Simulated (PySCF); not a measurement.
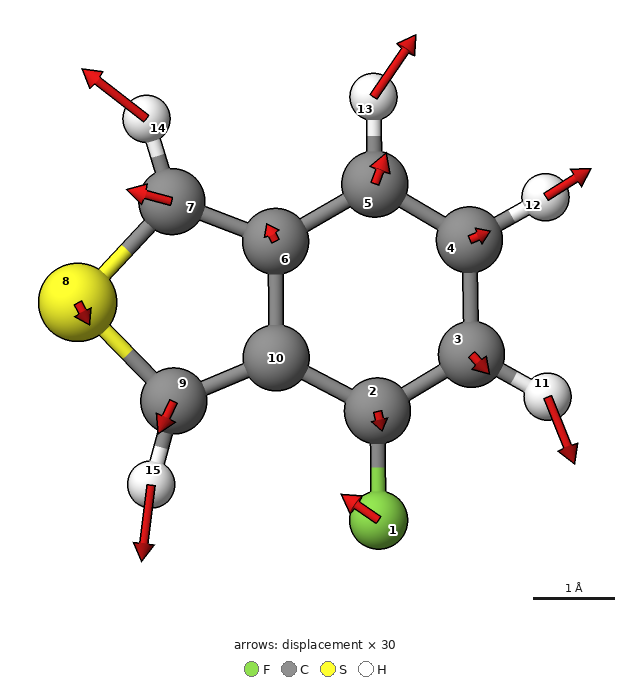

A relaxation of C8H5FS. The starting structure is drawn; red arrows show the displacements, magnified 30 times. The two geometries are superimposed by the best rigid fit.

Style: ball-and-stick. Shown at a tilt.

The start comes from GFN2-xTB.

These are results of PBE0-D3(BJ)/def2-SVP geometry optimisation, gas phase (PySCF 2.14.0, density-fitted response routines), not measurements. 

**Which element moves most?**

Hydrogen: up to 0.034 Å, against 0.020 Å for carbon.

**What happened in the run?**

The largest move after the best rigid fit is that of H14, 0.034 Å. By element the largest moves are H 0.034 Å, C 0.020 Å, F 0.020 Å, S 0.011 Å. Among the contacts that change: F1–C2 1.351 → 1.332 Å, C7–H14 1.071 → 1.089 Å, C6–C7 1.376 → 1.389 Å, C3–H11 1.078 → 1.091 Å. The energy falls by 5.14 kJ/mol in 5 geometry steps. Largest force component: 1 eV/Å at the start, 0.011 eV/Å at the end. The run took roughly 2.4 core-minutes on a shared host.
